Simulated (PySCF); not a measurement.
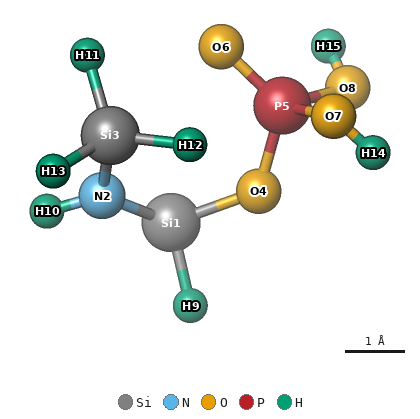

Figure 1. The structure as given in the input (ball-and-stick view, seen at a tilt; atoms are numbered from 1 in the order of the input). Bond lengths as drawn: H–N 1.01 Å, H–O 0.93 to 0.96 Å, H–Si 1.46 to 1.48 Å, N–Si 1.73 to 1.76 Å, O–P 1.46 to 1.63 Å and O–Si 1.65 Å.

## Geometry relaxation of Si$_{2}$PNH$_{7}$O$_{4}$

Si$_{2}$PNH$_{7}$O$_{4}$, multiplicity 2, SMILES O=P(O)(O)O[SiH]N[SiH3], computed with PBE0-D3(BJ)/def2-SVP geometry optimisation, gas phase (PySCF 2.14.0).

### The program's output
```
step   0  E = -1279.01513739  max force = 0.039904
step   1  E = -1279.02584806  max force = 0.010149
step   2  E = -1279.02632426  max force = 0.001664
step   3  E = -1279.02642211  max force = 0.001126
step   4  E = -1279.02648010  max force = 0.002801
step   5  E = -1279.02660445  max force = 0.003490
step   6  E = -1279.02675385  max force = 0.001809
step   7  E = -1279.02685586  max force = 0.001355
step   8  E = -1279.02689544  max force = 0.001372
step   9  E = -1279.02693699  max force = 0.000848
step  10  E = -1279.02695848  max force = 0.000769
step  11  E = -1279.02698198  max force = 0.000993
step  12  E = -1279.02699537  max force = 0.000725
step  13  E = -1279.02700369  max force = 0.000251
optimisation converged
```

### Trajectory as extended XYZ (Å, eV, eV/Å), 14 frames, from step=0 to step=13
```
15
Properties=species:S:1:pos:R:3:forces:R:3 step=0 energy=-34803.77463
Si   -0.0362    1.8932   -0.1605   -1.4940   1.2387   0.0395
N    -1.5600    1.1313   -0.4729    0.8775  -0.1835   0.0368
Si   -1.9761   -0.5716   -0.6100   -0.1700   0.6384   0.0671
O     1.1934    0.7957   -0.1351    0.4934  -0.5903  -0.4129
P     1.2628   -0.5214    0.7130    2.0519  -0.2200   1.1005
O     0.1067   -0.8845    1.5240   -1.1015  -0.2253   0.3655
O     1.7541   -1.5996   -0.3279   -1.3983  -1.1036   0.4004
O     2.6062   -0.2544    1.5899   -0.3349  -0.1087  -0.1037
H     0.4682    2.6644   -1.2967    0.0005   0.7249  -0.5271
H    -2.3582    1.7453   -0.4633   -0.3270   0.3541   0.0429
H    -2.4553   -1.0952    0.6756   -0.1626  -0.3894   0.1810
H    -0.8091   -1.2644   -1.1742    0.1747  -0.2924  -0.0875
H    -3.0805   -0.5380   -1.5938   -0.3003  -0.2641  -0.2259
H     2.5254   -1.3173   -0.7708    1.5888   0.4418  -1.0286
H     2.3476   -0.2090    2.5173    0.1016  -0.0206   0.1520
15
Properties=species:S:1:pos:R:3:forces:R:3 step=1 energy=-34804.06608
Si   -0.0437    1.9429   -0.2021    0.1709  -0.2915   0.2069
N    -1.5491    1.1549   -0.5055   -0.2056   0.0367  -0.0139
Si   -2.0642   -0.5274   -0.6319    0.1496  -0.1658  -0.0195
O     1.1909    0.7528   -0.1518   -0.0797   0.0135   0.0362
P     1.3609   -0.5507    0.7688   -0.5219   0.0519  -0.4212
O     0.1581   -0.9309    1.5378    0.1685  -0.0066  -0.0247
O     1.8635   -1.6595   -0.2728    0.0914   0.0876   0.0740
O     2.6607   -0.2353    1.6488    0.1954   0.0987   0.1869
H     0.3824    2.8435   -1.3233    0.0365   0.0061  -0.0732
H    -2.3383    1.8018   -0.4820    0.0606  -0.0010  -0.0098
H    -2.5683   -1.1443    0.6291   -0.0028   0.1064  -0.0079
H    -0.9173   -1.3128   -1.1676   -0.0609   0.0075  -0.0228
H    -3.1933   -0.5550   -1.6221    0.0604   0.0605   0.0334
H     2.6373   -1.3888   -0.7869   -0.1082   0.0010   0.0548
H     2.4208   -0.2337    2.5850    0.0457  -0.0051   0.0009
15
Properties=species:S:1:pos:R:3:forces:R:3 step=2 energy=-34804.07904
Si   -0.0549    1.9284   -0.1828    0.0856  -0.0234   0.0354
N    -1.5644    1.1575   -0.5061   -0.0140   0.0035   0.0145
Si   -2.0503   -0.5310   -0.6393   -0.0321  -0.0471  -0.0003
O     1.1702    0.7387   -0.1545   -0.0803  -0.0697  -0.0254
P     1.3505   -0.5557    0.7687   -0.0793   0.0244  -0.0322
O     0.1714   -0.9467    1.5653    0.0294   0.0143  -0.0692
O     1.8603   -1.6678   -0.2616    0.0007   0.0232   0.0361
O     2.6633   -0.2122    1.6314    0.0652   0.0559   0.0817
H     0.3831    2.8237   -1.3087    0.0086   0.0230   0.0041
H    -2.3522    1.8045   -0.4876    0.0242  -0.0198  -0.0102
H    -2.5656   -1.1272    0.6237   -0.0002   0.0205   0.0110
H    -0.9046   -1.3154   -1.1723   -0.0040   0.0119  -0.0064
H    -3.1692   -0.5473   -1.6355    0.0037  -0.0082  -0.0098
H     2.6169   -1.3835   -0.7901   -0.0210   0.0120  -0.0089
H     2.4461   -0.2085    2.5729    0.0136  -0.0204  -0.0204
15
Properties=species:S:1:pos:R:3:forces:R:3 step=3 energy=-34804.08170
Si   -0.0513    1.9161   -0.1825    0.0115   0.0265   0.0017
N    -1.5624    1.1460   -0.5061    0.0425   0.0066  -0.0007
Si   -2.0737   -0.5362   -0.6322    0.0140   0.0051   0.0107
O     1.1729    0.7304   -0.1646   -0.0325  -0.0461  -0.0579
P     1.3631   -0.5585    0.7596    0.0517   0.0064   0.0574
O     0.1805   -0.9746    1.5360   -0.0159   0.0097   0.0003
O     1.9066   -1.6567   -0.2660    0.0034  -0.0171   0.0228
O     2.6603   -0.1890    1.6423   -0.0368   0.0240  -0.0116
H     0.3879    2.8181   -1.3047   -0.0155   0.0117   0.0199
H    -2.3433    1.8001   -0.4951   -0.0188   0.0140  -0.0108
H    -2.6056   -1.1033    0.6367   -0.0011  -0.0087   0.0127
H    -0.9402   -1.3430   -1.1550    0.0046  -0.0032  -0.0076
H    -3.1862   -0.5396   -1.6349   -0.0099  -0.0137  -0.0067
H     2.6560   -1.3501   -0.7913    0.0046   0.0102  -0.0294
H     2.4361   -0.2024    2.5815   -0.0019  -0.0253  -0.0009
15
Properties=species:S:1:pos:R:3:forces:R:3 step=4 energy=-34804.08328
Si   -0.0495    1.9170   -0.1876   -0.0496   0.0865   0.0103
N    -1.5622    1.1493   -0.5079    0.0590   0.0068  -0.0216
Si   -2.0554   -0.5406   -0.6163   -0.0185   0.0087   0.0340
O     1.1624    0.7220   -0.1846    0.0328  -0.0325  -0.0757
P     1.3518   -0.5595    0.7472    0.1440   0.0113   0.0823
O     0.1635   -0.9815    1.5104   -0.0321  -0.0016   0.0622
O     1.9124   -1.6556   -0.2700    0.0183  -0.0424   0.0119
O     2.6374   -0.1756    1.6442   -0.0889   0.0068  -0.0644
H     0.3877    2.8297   -1.3023   -0.0179  -0.0023   0.0167
H    -2.3456    1.8002   -0.5014   -0.0203   0.0030  -0.0097
H    -2.5774   -1.0922    0.6639   -0.0084  -0.0196  -0.0121
H    -0.9153   -1.3402   -1.1350   -0.0062  -0.0033  -0.0177
H    -3.1699   -0.5698   -1.6168   -0.0099  -0.0028  -0.0042
H     2.6528   -1.3383   -0.8017    0.0056   0.0078  -0.0293
H     2.4079   -0.2074    2.5814   -0.0080  -0.0263   0.0173
15
Properties=species:S:1:pos:R:3:forces:R:3 step=5 energy=-34804.08666
Si   -0.0559    1.8960   -0.1789   -0.1169   0.1196   0.0546
N    -1.5706    1.1387   -0.5119    0.0183  -0.0354  -0.0559
Si   -2.0632   -0.5531   -0.6366   -0.0603   0.1216   0.0250
O     1.1359    0.6851   -0.2114    0.1155   0.0092  -0.1387
P     1.3652   -0.5537    0.7649    0.1794   0.0059   0.1490
O     0.1996   -0.9689    1.5643   -0.0725  -0.0333   0.0618
O     1.9292   -1.6740   -0.2221    0.0434  -0.0702  -0.0371
O     2.6551   -0.1069    1.6290   -0.1175  -0.0056  -0.1072
H     0.3742    2.8449   -1.2655   -0.0053  -0.0275   0.0000
H    -2.3529    1.7912   -0.5030   -0.0187  -0.0124  -0.0070
H    -2.5786   -1.1092    0.6455    0.0182  -0.0379  -0.0295
H    -0.9293   -1.3460   -1.1779    0.0317  -0.0117   0.0353
H    -3.1831   -0.5778   -1.6330    0.0059   0.0025   0.0230
H     2.6220   -1.3493   -0.8110   -0.0089   0.0013  -0.0108
H     2.4530   -0.1595    2.5711   -0.0122  -0.0263   0.0376
15
Properties=species:S:1:pos:R:3:forces:R:3 step=6 energy=-34804.09073
Si   -0.0608    1.8883   -0.1758   -0.0594   0.0507   0.0492
N    -1.5776    1.1395   -0.5170   -0.0277  -0.0285  -0.0389
Si   -2.0739   -0.5514   -0.6269   -0.0129   0.0690  -0.0166
O     1.1240    0.6673   -0.2307    0.0930  -0.0077  -0.0905
P     1.3765   -0.5574    0.7607    0.0744   0.0120   0.0832
O     0.2197   -0.9899    1.5650   -0.0501  -0.0236   0.0287
O     1.9677   -1.6763   -0.2137    0.0176  -0.0364  -0.0396
O     2.6485   -0.0714    1.6253   -0.0448   0.0187  -0.0294
H     0.3671    2.8445   -1.2550   -0.0020  -0.0069  -0.0084
H    -2.3587    1.7939   -0.5213   -0.0004  -0.0091  -0.0029
H    -2.5986   -1.1008    0.6538    0.0176  -0.0236  -0.0080
H    -0.9337   -1.3489   -1.1502    0.0096  -0.0093   0.0327
H    -3.1851   -0.5880   -1.6321    0.0010   0.0129   0.0236
H     2.6337   -1.3368   -0.8253   -0.0192   0.0025   0.0035
H     2.4517   -0.1550    2.5669    0.0033  -0.0206   0.0132
15
Properties=species:S:1:pos:R:3:forces:R:3 step=7 energy=-34804.09350
Si   -0.0648    1.8779   -0.1737   -0.0115  -0.0153   0.0243
N    -1.5846    1.1390   -0.5256   -0.0202  -0.0043  -0.0130
Si   -2.0801   -0.5512   -0.6171    0.0072  -0.0043  -0.0237
O     1.1125    0.6456   -0.2557    0.0601   0.0208  -0.0060
P     1.3876   -0.5579    0.7591   -0.0697  -0.0109  -0.0133
O     0.2387   -1.0066    1.5681    0.0098   0.0035  -0.0045
O     2.0010   -1.6763   -0.2044    0.0107  -0.0215   0.0036
O     2.6395   -0.0274    1.6231    0.0067   0.0317   0.0164
H     0.3590    2.8455   -1.2437    0.0015   0.0042  -0.0072
H    -2.3650    1.7939   -0.5419    0.0093   0.0017  -0.0007
H    -2.6024   -1.0965    0.6659    0.0088  -0.0059   0.0096
H    -0.9361   -1.3536   -1.1252   -0.0042  -0.0054   0.0131
H    -3.1907   -0.5982   -1.6209   -0.0085   0.0117   0.0088
H     2.6277   -1.3214   -0.8477   -0.0140   0.0067   0.0015
H     2.4581   -0.1554    2.5634    0.0139  -0.0125  -0.0089
15
Properties=species:S:1:pos:R:3:forces:R:3 step=8 energy=-34804.09458
Si   -0.0642    1.8735   -0.1741   -0.0060  -0.0326   0.0088
N    -1.5842    1.1355   -0.5296   -0.0017   0.0069  -0.0061
Si   -2.0833   -0.5536   -0.6126    0.0067  -0.0227   0.0004
O     1.1137    0.6405   -0.2681    0.0347   0.0113   0.0184
P     1.3908   -0.5558    0.7558   -0.0706  -0.0079  -0.0260
O     0.2431   -1.0096    1.5642    0.0190   0.0109  -0.0201
O     2.0165   -1.6758   -0.1992   -0.0067  -0.0078   0.0144
O     2.6325   -0.0063    1.6223    0.0183   0.0288   0.0264
H     0.3553    2.8486   -1.2391   -0.0001   0.0020  -0.0038
H    -2.3637    1.7912   -0.5483    0.0037   0.0078  -0.0025
H    -2.5967   -1.0968    0.6752    0.0029   0.0025   0.0068
H    -0.9436   -1.3622   -1.1203   -0.0047  -0.0014  -0.0031
H    -3.2016   -0.5987   -1.6075   -0.0055   0.0062   0.0016
H     2.6248   -1.3143   -0.8561   -0.0051   0.0060  -0.0049
H     2.4611   -0.1587    2.5609    0.0150  -0.0099  -0.0104
15
Properties=species:S:1:pos:R:3:forces:R:3 step=9 energy=-34804.09571
Si   -0.0643    1.8689   -0.1751   -0.0017  -0.0280  -0.0117
N    -1.5820    1.1284   -0.5366    0.0139   0.0128   0.0016
Si   -2.0854   -0.5601   -0.6050    0.0024  -0.0281   0.0300
O     1.1202    0.6410   -0.2816    0.0042   0.0049   0.0436
P     1.3937   -0.5477    0.7525   -0.0252  -0.0051  -0.0336
O     0.2449   -1.0032    1.5583    0.0117   0.0156  -0.0132
O     2.0272   -1.6722   -0.1931   -0.0093   0.0035   0.0173
O     2.6266    0.0189    1.6217    0.0041   0.0136   0.0074
H     0.3484    2.8534   -1.2344   -0.0031   0.0010   0.0012
H    -2.3607    1.7849   -0.5596   -0.0002   0.0066  -0.0066
H    -2.5830   -1.0985    0.6913   -0.0045   0.0100   0.0014
H    -0.9540   -1.3776   -1.1172   -0.0049   0.0056  -0.0193
H    -3.2171   -0.6012   -1.5845   -0.0001  -0.0040  -0.0057
H     2.6102   -1.3054   -0.8697    0.0027  -0.0002  -0.0072
H     2.4760   -0.1722    2.5566    0.0099  -0.0081  -0.0051
15
Properties=species:S:1:pos:R:3:forces:R:3 step=10 energy=-34804.09630
Si   -0.0661    1.8702   -0.1760    0.0026  -0.0162  -0.0150
N    -1.5796    1.1231   -0.5418    0.0157   0.0089   0.0034
Si   -2.0838   -0.5659   -0.5978    0.0004  -0.0165   0.0365
O     1.1277    0.6506   -0.2834   -0.0129  -0.0030   0.0395
P     1.3933   -0.5392    0.7509    0.0182   0.0072  -0.0255
O     0.2420   -0.9887    1.5561   -0.0010   0.0086  -0.0020
O     2.0210   -1.6689   -0.1929   -0.0106   0.0080   0.0095
O     2.6282    0.0253    1.6193   -0.0069   0.0025  -0.0052
H     0.3417    2.8590   -1.2333   -0.0052   0.0000   0.0024
H    -2.3586    1.7792   -0.5707   -0.0024   0.0037  -0.0091
H    -2.5724   -1.0984    0.7044   -0.0066   0.0100  -0.0018
H    -0.9569   -1.3871   -1.1143   -0.0039   0.0060  -0.0208
H    -3.2227   -0.6081   -1.5689    0.0023  -0.0079  -0.0064
H     2.5934   -1.3033   -0.8792    0.0052  -0.0041  -0.0047
H     2.4935   -0.1903    2.5512    0.0052  -0.0074  -0.0008
15
Properties=species:S:1:pos:R:3:forces:R:3 step=11 energy=-34804.09694
Si   -0.0726    1.8755   -0.1755    0.0092  -0.0003  -0.0130
N    -1.5775    1.1161   -0.5505    0.0062   0.0000   0.0052
Si   -2.0804   -0.5746   -0.5850    0.0001   0.0041   0.0216
O     1.1363    0.6697   -0.2784   -0.0201  -0.0038   0.0252
P     1.3932   -0.5251    0.7508    0.0511   0.0124  -0.0102
O     0.2408   -0.9627    1.5606   -0.0147  -0.0023   0.0126
O     2.0012   -1.6621   -0.1974   -0.0060   0.0038  -0.0053
O     2.6396    0.0258    1.6121   -0.0164  -0.0036  -0.0190
H     0.3293    2.8683   -1.2312   -0.0072   0.0018   0.0026
H    -2.3575    1.7702   -0.5950   -0.0025  -0.0014  -0.0109
H    -2.5654   -1.0928    0.7241   -0.0041   0.0050  -0.0015
H    -0.9563   -1.3999   -1.1012   -0.0029   0.0033  -0.0108
H    -3.2223   -0.6256   -1.5525    0.0025  -0.0075  -0.0017
H     2.5619   -1.3014   -0.8960    0.0056  -0.0066   0.0018
H     2.5302   -0.2239    2.5387   -0.0008  -0.0050   0.0033
15
Properties=species:S:1:pos:R:3:forces:R:3 step=12 energy=-34804.09730
Si   -0.0796    1.8816   -0.1743    0.0152   0.0034  -0.0029
N    -1.5772    1.1119   -0.5571   -0.0010  -0.0043   0.0047
Si   -2.0785   -0.5798   -0.5725   -0.0006   0.0120   0.0021
O     1.1408    0.6866   -0.2697   -0.0198  -0.0009   0.0056
P     1.3944   -0.5154    0.7507    0.0373   0.0109   0.0022
O     0.2436   -0.9446    1.5674   -0.0112  -0.0081   0.0113
O     1.9821   -1.6562   -0.2061   -0.0056   0.0000  -0.0111
O     2.6532    0.0199    1.6028   -0.0098  -0.0025  -0.0148
H     0.3179    2.8765   -1.2296   -0.0066   0.0020   0.0011
H    -2.3580    1.7639   -0.6190   -0.0006  -0.0028  -0.0105
H    -2.5669   -1.0826    0.7411    0.0009  -0.0003   0.0011
H    -0.9543   -1.4090   -1.0823   -0.0014  -0.0005   0.0000
H    -3.2178   -0.6427   -1.5425   -0.0001  -0.0026   0.0031
H     2.5389   -1.3000   -0.9102    0.0057  -0.0046   0.0053
H     2.5621   -0.2527    2.5249   -0.0024  -0.0017   0.0030
15
Properties=species:S:1:pos:R:3:forces:R:3 step=13 energy=-34804.09753
Si   -0.0845    1.8845   -0.1731    0.0129   0.0009   0.0038
N    -1.5783    1.1100   -0.5609   -0.0045  -0.0034   0.0035
Si   -2.0800   -0.5817   -0.5625   -0.0014   0.0091  -0.0078
O     1.1403    0.6940   -0.2654   -0.0123   0.0021  -0.0041
P     1.3972   -0.5116    0.7491    0.0082   0.0015   0.0076
O     0.2499   -0.9408    1.5713   -0.0012  -0.0053   0.0034
O     1.9756   -1.6521   -0.2139   -0.0059  -0.0019  -0.0111
O     2.6620    0.0182    1.5948    0.0003   0.0010  -0.0060
H     0.3095    2.8814   -1.2277   -0.0041   0.0020  -0.0002
H    -2.3588    1.7609   -0.6367    0.0010  -0.0020  -0.0092
H    -2.5720   -1.0720    0.7543    0.0047  -0.0035   0.0026
H    -0.9564   -1.4155   -1.0656   -0.0002  -0.0024   0.0051
H    -3.2172   -0.6531   -1.5346   -0.0023   0.0022   0.0054
H     2.5312   -1.2971   -0.9195    0.0061  -0.0018   0.0062
H     2.5821   -0.2677    2.5140   -0.0013   0.0015   0.0009
```

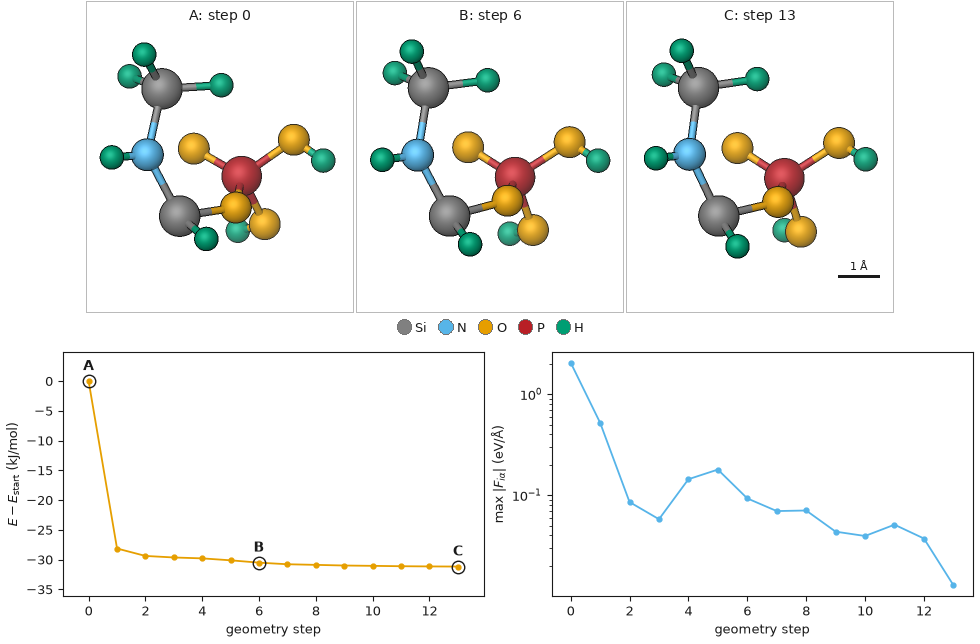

Figure 2. Frames of the relaxation (ball-and-stick view, seen at a tilt) above the curves, on which the letters mark them (steps are counted from 0).

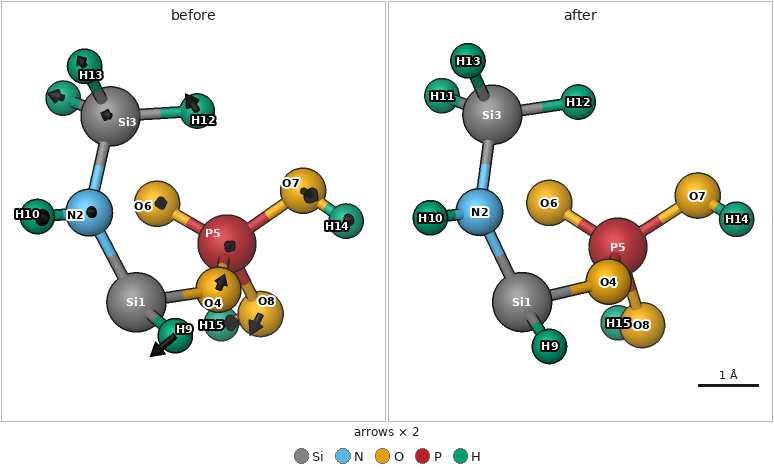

Figure 3. Before (left) and after (right) the relaxation, at one scale (ball-and-stick view, seen at a tilt). The black arrows give the displacements, magnified 2 times. The atom that moves furthest after the best rigid fit is H9 (0.28 Å). By element the largest moves are H 0.28 Å, O 0.25 Å, P 0.12 Å, Si 0.11 Å, N 0.11 Å. Distances before and after: Si1–O4 1.648 → 1.711 Å, Si1–H9 1.463 → 1.504 Å, O7–H14 0.933 → 0.966 Å, O4–P5 1.568 → 1.597 Å. Among the angles that change: O4–Si1–H9 96.1° → 103.6°, N2–Si1–O4 111.5° → 107.2°, H11–Si3–H12 115.3° → 111.4°. The energy falls by 31.2 kJ/mol in 13 geometry steps. The largest force component goes from 2.1 to 0.013 eV/Å. (Atoms are counted from 1 in the order of the input.)

The run was set up as follows.

### The input
```
{"job": {"xc": "PBE0", "basis": "def2-SVP", "d3": "d3bj", "grid": 2, "kind": "geom", "shake": 0.01}, "charge": 0, "multiplicity": 2}
Si    -0.036146     1.893197    -0.160500
N     -1.560002     1.131291    -0.472915
Si    -1.976129    -0.571601    -0.609961
O      1.193401     0.795657    -0.135151
P      1.262768    -0.521361     0.713017
O      0.106751    -0.884492     1.523982
O      1.754074    -1.599586    -0.327862
O      2.606223    -0.254347     1.589925
H      0.468243     2.664427    -1.296697
H     -2.358165     1.745327    -0.463267
H     -2.455321    -1.095244     0.675651
H     -0.809131    -1.264371    -1.174239
H     -3.080532    -0.538036    -1.593749
H      2.525444    -1.317270    -0.770840
H      2.347597    -0.208961     2.517277
```

The first line tells a small driver script what to run in PySCF; the rest is the geometry in Å.

Launched with:
```bash
OMP_NUM_THREADS=1 python <driver script> task.json out
```

### Key numbers

- outcome: converged
- total energy: −1279.027004 hartree
- ⟨S²⟩: 0.752
- dipole moment: 2.14 D
- point group: C1
- hardware: 1 CPU thread, shared host
- wall time: 5.9 min
- peak memory: 0.94 GiB

Hardware used: one thread of Arm Neoverse V2. The machine was shared with other jobs.
